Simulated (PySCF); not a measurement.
# One shape, several levels: C4H8O2 (butyric acid)

Wanted: a comparison of 4 runs (HF/3-21G, B3LYP/6-31G*, B3LYP/6-311+G**, CCSD/pcseg-1) of C4H8O2 (butyric acid). Input form: a Python script.

The calculation is run with PySCF 2.14.0.

### 1 The structure to begin with

C4H8O2: 14 atoms, total charge 0, spin state singlet. SMILES: `CCCC(=O)O`. The shape is that of a PBE0-D4/def2-TZVP optimisation. This is one conformer, not always the lowest.

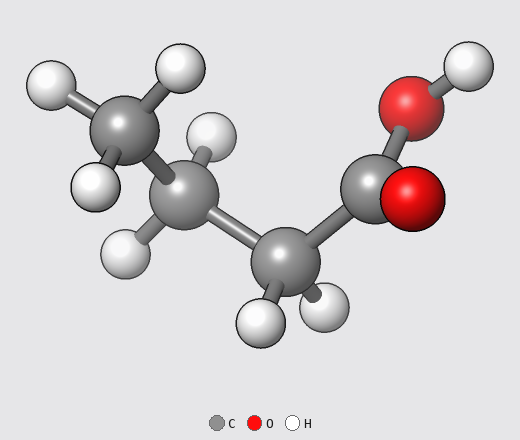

The structure, seen from a chosen angle (carbon grey, oxygen red, hydrogen white).

### 2 Energy and forces at HF/3-21G (run 1)

geometry.xyz reads:

```xyz
14

C     -0.645840     0.993790     1.157890
C     -0.617450     0.806450    -0.349040
C     -0.402320    -0.647170    -0.763400
C      0.897730    -1.217930    -0.275680
O      1.025050    -2.205320     0.395840
O      1.954130    -0.488310    -0.683910
H      0.301560     0.696100     1.615410
H     -1.434980     0.392190     1.616680
H     -0.824700     2.038310     1.420850
H     -1.562220     1.146200    -0.783220
H      0.169050     1.424920    -0.788950
H     -0.405690    -0.724650    -1.855400
H     -1.195280    -1.288560    -0.376750
H      2.740960    -0.925980    -0.330330
```

run.py reads:

```python
from pyscf import gto

mol = gto.Mole()
mol.atom = 'geometry.xyz'
mol.max_memory = 1860
mol.spin = 0
mol.verbose = 4
mol.basis = '3-21g'
mol.build()

hf = mol.RHF()
hf.conv_tol = 1e-10
hf.kernel()
if not hf.converged:
    hf = hf.newton().run(hf.mo_coeff, hf.mo_occ)

e_final = hf.e_tot
print('E(%s) = %.9f' % ('HF', e_final))
grad = hf.nuc_grad_method().kernel()
dip = hf.dip_moment()
pop, q = hf.mulliken_pop()
```

Command:

```console
$ OMP_NUM_THREADS=1 python run.py
```

Log:

```text
PySCF version 2.14.0

[... 72 lines left out ...]
converged SCF energy = -304.172364779604
[... 12 lines left out ...]
Dipole moment(X, Y, Z, Debye): -0.18043,  1.49128, -0.80790
[... 85 lines left out ...]
charge of   13H =      0.40686
```

Wall time 2.6 s (1 thread of Arm Neoverse V2, shared host); peak memory 0.14 GiB.

### 3 Energy and forces at B3LYP/6-31G(d) (Cartesian functions) (run 2)

job.py reads:

```python
import pyscf.grad
from pyscf import gto, dft

mol = gto.Mole()
mol.atom = [
    ('C', (-0.645840, 0.993790, 1.157890)),
    ('C', (-0.617450, 0.806450, -0.349040)),
    ('C', (-0.402320, -0.647170, -0.763400)),
    ('C', (0.897730, -1.217930, -0.275680)),
    ('O', (1.025050, -2.205320, 0.395840)),
    ('O', (1.954130, -0.488310, -0.683910)),
    ('H', (0.301560, 0.696100, 1.615410)),
    ('H', (-1.434980, 0.392190, 1.616680)),
    ('H', (-0.824700, 2.038310, 1.420850)),
    ('H', (-1.562220, 1.146200, -0.783220)),
    ('H', (0.169050, 1.424920, -0.788950)),
    ('H', (-0.405690, -0.724650, -1.855400)),
    ('H', (-1.195280, -1.288560, -0.376750)),
    ('H', (2.740960, -0.925980, -0.330330)),
]
mol.basis = '6-31g*'
mol.cart = True
mol.max_memory = 1860
mol.spin = 0
mol.charge = 0
mol.verbose = 4
mol.build()

myscf = dft.RKS(mol, xc='b3lyp')
myscf.conv_tol = 1e-10
myscf.grids.level = 5
myscf.kernel()
if not myscf.converged:
    myscf = myscf.newton().run(myscf.mo_coeff, myscf.mo_occ)

e_tot = myscf.e_tot
print('E(%s) = %.9f' % ('B3LYP', e_tot))
grad = myscf.Gradients().kernel()
myscf.analyze()
```

Command:

```console
$ OMP_NUM_THREADS=1 python job.py
```

Log:

```text
PySCF version 2.14.0

[... 115 lines left out ...]
MO #6   energy= -10.1766220933574  occ= 2
[... 19 lines left out ...]
MO #26  energy= 0.0727506458116149 occ= 0
[... 19 lines left out ...]
MO #46  energy= 0.661437975681363  occ= 0
[... 19 lines left out ...]
MO #66  energy= 1.24159960349328   occ= 0
[... 19 lines left out ...]
MO #86  energy= 2.12362934095798   occ= 0
[... 19 lines left out ...]
MO #106 energy= 4.54008782847395   occ= 0
[... 123 lines left out ...]
Dipole moment(X, Y, Z, Debye): -0.00091,  1.49123, -0.81732
```

Run time: 59 s. Hardware: 1 thread of Arm Neoverse V2, shared host; peak memory 1.1 GiB.

### 4 Energy and gradient at B3LYP/6-311+G(d,p) (run 3)

start.xyz reads:

```xyz
14

C     -0.645840     0.993790     1.157890
C     -0.617450     0.806450    -0.349040
C     -0.402320    -0.647170    -0.763400
C      0.897730    -1.217930    -0.275680
O      1.025050    -2.205320     0.395840
O      1.954130    -0.488310    -0.683910
H      0.301560     0.696100     1.615410
H     -1.434980     0.392190     1.616680
H     -0.824700     2.038310     1.420850
H     -1.562220     1.146200    -0.783220
H      0.169050     1.424920    -0.788950
H     -0.405690    -0.724650    -1.855400
H     -1.195280    -1.288560    -0.376750
H      2.740960    -0.925980    -0.330330
```

job.py reads:

```python
from pyscf import gto, dft

mol = gto.Mole()
mol.atom = 'start.xyz'
mol.basis = '6-311+g**'
mol.verbose = 4
mol.spin = 0
mol.max_memory = 1860
mol.charge = 0
mol.build()

mf = dft.RKS(mol, xc='b3lyp')
mf.conv_tol = 1e-10
mf.grids.level = 5
mf.kernel()
if not mf.converged:
    mf = mf.newton().run(mf.mo_coeff, mf.mo_occ)

e_tot = mf.e_tot
print('Final energy', e_tot)
grad = mf.nuc_grad_method().kernel()
mf.analyze()
```

Command:

```console
$ OMP_NUM_THREADS=1 python job.py
```

Log:

```text
PySCF version 2.14.0

[... 126 lines left out ...]
MO #20  energy= -0.364255532576322 occ= 2
[... 31 lines left out ...]
MO #52  energy= 0.265575331462612  occ= 0
[... 31 lines left out ...]
MO #84  energy= 0.850778909610241  occ= 0
[... 31 lines left out ...]
MO #116 energy= 1.79469740660383   occ= 0
[... 31 lines left out ...]
MO #148 energy= 2.89738193574692   occ= 0
[... 31 lines left out ...]
MO #180 energy= 50.0049731198515   occ= 0
[... 197 lines left out ...]
Dipole moment(X, Y, Z, Debye): -0.22260,  1.67921, -0.90740
```

Run time: 2.5 min. Hardware: 1 thread of Arm Neoverse V2, shared host; peak memory 2.5 GiB.

### 5 A single-point energy at CCSD/pcseg-1 (run 4)

run.py reads:

```python
from pyscf import gto, scf, cc

mol = gto.M(
    atom='''
C     -0.645840     0.993790     1.157890
C     -0.617450     0.806450    -0.349040
C     -0.402320    -0.647170    -0.763400
C      0.897730    -1.217930    -0.275680
O      1.025050    -2.205320     0.395840
O      1.954130    -0.488310    -0.683910
H      0.301560     0.696100     1.615410
H     -1.434980     0.392190     1.616680
H     -0.824700     2.038310     1.420850
H     -1.562220     1.146200    -0.783220
H      0.169050     1.424920    -0.788950
H     -0.405690    -0.724650    -1.855400
H     -1.195280    -1.288560    -0.376750
H      2.740960    -0.925980    -0.330330
''',
    verbose=4,
    max_memory=1860,
    spin=0,
    basis='pcseg-1',
)

calc0 = scf.RHF(mol)
calc0.conv_tol = 1e-10
calc0.kernel()
if not calc0.converged:
    calc0 = calc0.newton().run(calc0.mo_coeff, calc0.mo_occ)

mycc = cc.CCSD(calc0, frozen=6)
mycc.kernel()
e_tot = mycc.e_tot
print(f'total energy: {e_tot:.8f} hartree')
dip = calc0.dip_moment()
pop, q = calc0.mulliken_pop()
```

Command:

```console
$ OMP_NUM_THREADS=1 python run.py
```

Log:

```text
PySCF version 2.14.0

[... 72 lines left out ...]
converged SCF energy = -305.799518409681
[... 12 lines left out ...]
Init t2, MP2 energy = -306.727861041715  E_corr(MP2) -0.928342632034252
[... 14 lines left out ...]
CCSD converged
[... 1 line left out ...]
total energy: -306.77322828 hartree
Dipole moment(X, Y, Z, Debye): -0.31656,  1.84661, -0.99984
[... 139 lines left out ...]
charge of   13H =      0.25769
```

Wall time 2.8 min (1 thread of Arm Neoverse V2, shared host); peak memory 1.6 GiB.

### 6 The series

| run | level | Cartesian functions | integration grid | energy (Eh) | dipole moment (D) of the reference | HOMO energy (eV) | LUMO energy (eV) | wall time |
| --- | --- | --- | --- | --- | --- | --- | --- | --- |
| 1 | HF/3-21G | no | – | -304.172365 | 1.71 | -11.76 | 5.05 | 2.6 s |
| 2 | B3LYP/6-31G* (Cartesian functions) | yes | 5 | -307.707908 | 1.70 | -7.33 | 0.39 | 59 s |
| 3 | B3LYP/6-311+G** | no | 5 | -307.811800 | 1.92 | -7.81 | -0.36 | 2.5 min |
| 4 | CCSD/pcseg-1 | no | – | -306.773228 | 2.12 | -12.21 | 3.94 | 2.8 min |

### 7 Summary of results

| quantity | value |
| --- | --- |
| run 4: total energy | -306.77323 Eh |
| run 4: dipole moment (Hartree–Fock density) | 2.12 D |
| run 4: HOMO energy (Hartree–Fock orbitals) | -12.21 eV |
| run 4: LUMO energy (Hartree–Fock orbitals) | 3.94 eV |
| run 4: HOMO–LUMO gap (Hartree–Fock orbitals) | 16.15 eV |
| run 4: correlation energy (6 core orbitals frozen) | -973.7 mEh |
| run 4: T1 diagnostic | 0.013 |

Over runs 1, 2, 3 the dipole moment (its size) runs from 1.70 D (B3LYP/6-31G*) to 1.92 D (B3LYP/6-311+G**). Over runs 1, 2, 3 the HOMO–LUMO gap runs from 7.46 eV (B3LYP/6-311+G**) to 16.81 eV (HF/3-21G). The two ends differ in method and basis. All runs together took 6.4 min, the longest 2.8 min.
